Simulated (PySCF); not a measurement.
**One shape, several levels: C7H14 (ethylcyclopentane)**

Wanted: a comparison of 4 runs (B2PLYP/def2-SVP, CAM-B3LYP/def2-SVP, M06-2X/def2-SVP, wB97X/def2-SVP) of C7H14 (ethylcyclopentane). 

The results are computed with PySCF 2.14.0.

## Step 1: The system as given

C7H14: 21 atoms, total charge 0, spin state singlet. As SMILES, `CCC1CCCC1`. The coordinates come from a PBE0-D4/def2-TZVP relaxation. This is one conformer, not always the lowest.

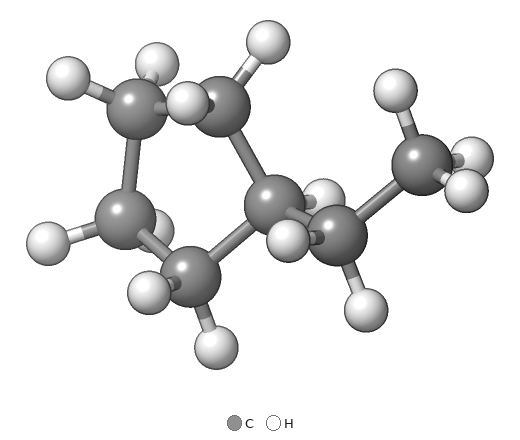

The structure, seen from a chosen angle (carbon grey, hydrogen white).

## Step 2: The energy at B2PLYP/def2-SVP (run 1)

calc.py

```python
# ethylcyclopentane
from pyscf import gto, dft, mp

molecule = gto.Mole()
molecule.atom = '''
C      1.736960    -1.895990    -0.848710
C      1.282840    -0.460360    -1.053640
C      0.415230     0.075290     0.070910
C     -0.924670    -0.639350     0.250630
C     -1.798540     0.331820     1.060990
C     -1.124660     1.715740     0.930840
C     -0.017400     1.527380    -0.104300
H      0.887320    -2.581650    -0.802940
H      2.296170    -2.001000     0.085660
H      2.385880    -2.228970    -1.662040
H      0.723250    -0.380600    -1.994310
H      2.160510     0.186200    -1.166580
H      0.977500    -0.001530     1.013480
H     -0.830540    -1.616700     0.727920
H     -1.363280    -0.808920    -0.740030
H     -1.853270     0.027650     2.108660
H     -2.825170     0.343670     0.689250
H     -0.687760     2.012480     1.888340
H     -1.829650     2.501240     0.651500
H      0.805360     2.237190     0.012510
H     -0.416070     1.656440    -1.118160
'''
molecule.max_memory = 1860
molecule.verbose = 4
molecule.basis = 'def2-svp'
molecule.spin = 0
molecule.build()

calc0 = dft.RKS(molecule, xc='0.53*HF + 0.47*B88, 0.73*LYP')
calc0.conv_tol = 1e-10
calc0.grids.level = 5
calc0.kernel()
if not calc0.converged:
    calc0 = calc0.newton().run(calc0.mo_coeff, calc0.mo_occ)

pt = mp.MP2(calc0, frozen=7).run()
etot = calc0.e_tot + 0.27 * pt.e_corr
print('PT2 part  %.8f' % (0.27 * pt.e_corr))
print(f'total energy: {etot:.8f} hartree')
```

Command:

```bash
OMP_NUM_THREADS=1 python calc.py
```

The program printed:

```text
PySCF version 2.14.0

[... 89 lines left out ...]
converged SCF energy = -274.317181799888
[... 1 line left out ...]
******** <class 'pyscf.mp.mp2.RMP2'> ********
nocc = 21, nmo = 161
frozen orbitals 7
E(RMP2) = -275.531342271272  E_corr = -1.21416047138362
E(SCS-RMP2) = -275.529214862591  E_corr = -1.21203306270273
E_corr(same-spin) = -0.282645580335714
E_corr(oppo-spin) = -0.931514891047909
PT2 part  -0.32782333
total energy: -274.64500513 hartree
```

It took 74 s on 1 thread of Intel Xeon at 2.70GHz, shared host; peak memory 1.4 GiB.

## Step 3: A single-point energy at CAM-B3LYP/def2-SVP (run 2)

run.py

```python
from pyscf import gto, dft

mol = gto.M(
    atom='''
C    1.736960  -1.895990  -0.848710
C    1.282840  -0.460360  -1.053640
C    0.415230   0.075290   0.070910
C   -0.924670  -0.639350   0.250630
C   -1.798540   0.331820   1.060990
C   -1.124660   1.715740   0.930840
C   -0.017400   1.527380  -0.104300
H    0.887320  -2.581650  -0.802940
H    2.296170  -2.001000   0.085660
H    2.385880  -2.228970  -1.662040
H    0.723250  -0.380600  -1.994310
H    2.160510   0.186200  -1.166580
H    0.977500  -0.001530   1.013480
H   -0.830540  -1.616700   0.727920
H   -1.363280  -0.808920  -0.740030
H   -1.853270   0.027650   2.108660
H   -2.825170   0.343670   0.689250
H   -0.687760   2.012480   1.888340
H   -1.829650   2.501240   0.651500
H    0.805360   2.237190   0.012510
H   -0.416070   1.656440  -1.118160
''',
    max_memory=1860,
    spin=0,
    basis='def2-svp',
    verbose=3,
)

mf = dft.RKS(mol, xc='cam-b3lyp')
mf.conv_tol = 1e-10
mf.grids.level = 5
mf.kernel()
if not mf.converged:
    mf = mf.newton().run(mf.mo_coeff, mf.mo_occ)

etot = mf.e_tot
print('E = %.10f Eh' % etot)
```

Command:

```bash
OMP_NUM_THREADS=1 python run.py
```

The program printed:

```text
converged SCF energy = -274.81046868364
E = -274.8104686836 Eh
```

Run time: 2.2 min. Hardware: 1 thread of Intel Xeon at 2.70GHz, shared host; peak memory 1.4 GiB.

Run 3 isn't shown in full; the table further down has it.

## Step 4: A single-point energy at wB97X/def2-SVP (run 4)

geometry.xyz

```xyz
21
C7H14
C      1.736960    -1.895990    -0.848710
C      1.282840    -0.460360    -1.053640
C      0.415230     0.075290     0.070910
C     -0.924670    -0.639350     0.250630
C     -1.798540     0.331820     1.060990
C     -1.124660     1.715740     0.930840
C     -0.017400     1.527380    -0.104300
H      0.887320    -2.581650    -0.802940
H      2.296170    -2.001000     0.085660
H      2.385880    -2.228970    -1.662040
H      0.723250    -0.380600    -1.994310
H      2.160510     0.186200    -1.166580
H      0.977500    -0.001530     1.013480
H     -0.830540    -1.616700     0.727920
H     -1.363280    -0.808920    -0.740030
H     -1.853270     0.027650     2.108660
H     -2.825170     0.343670     0.689250
H     -0.687760     2.012480     1.888340
H     -1.829650     2.501240     0.651500
H      0.805360     2.237190     0.012510
H     -0.416070     1.656440    -1.118160
```

run.py

```python
from pyscf import gto, dft

molecule = gto.M(
    atom='geometry.xyz',
    basis='def2-svp',
    verbose=4,
    max_memory=1860,
)

mf = dft.RKS(molecule, xc='wb97x')
mf.conv_tol = 1e-10
mf.grids.level = 5
mf.kernel()
if not mf.converged:
    mf = mf.newton().run(mf.mo_coeff, mf.mo_occ)

e_tot = mf.e_tot
print(f'total energy: {e_tot:.8f} hartree')
```

Command:

```bash
OMP_NUM_THREADS=1 python run.py
```

The program printed:

```text
PySCF version 2.14.0

[... 88 lines left out ...]
converged SCF energy = -274.920757999006
total energy: -274.92075800 hartree
```

Wall time 2.4 min (1 thread of Intel Xeon at 2.70GHz, shared host); peak memory 1.4 GiB.

## Step 5: All runs side by side

```csv
run,level,frozen core orbitals,energy (Eh),dipole moment (D),HOMO energy (eV),LUMO energy (eV),wall time
1,B2PLYP/def2-SVP,7,-274.645005,0.05,-9.88,2.71,74 s
2,CAM-B3LYP/def2-SVP,–,-274.810469,0.05,-10.01,2.58,2.2 min
3,M06-2X/def2-SVP,–,-274.828168,0.05,-9.88,2.44,2.3 min
4,wB97X/def2-SVP,–,-274.920758,0.06,-11.05,3.77,2.4 min
```

## Step 6: Outcome

| quantity | value |
| --- | --- |
| run 4: total energy | -274.92076 Eh |
| run 4: dipole moment | 0.06 D |
| run 4: HOMO energy | -11.05 eV |
| run 4: LUMO energy | 3.77 eV |
| run 4: HOMO–LUMO gap | 14.82 eV |

**Reading.** The dipole moment (its size) runs from 0.05 D (B2PLYP/def2-SVP) to 0.06 D (wB97X/def2-SVP). A double hybrid's value is that of its SCF part. The HOMO–LUMO gap runs from 12.32 eV (M06-2X/def2-SVP) to 14.82 eV (wB97X/def2-SVP). Totals of different functionals can't be ranked against each other. All runs together took 8.1 min, the longest 2.4 min.
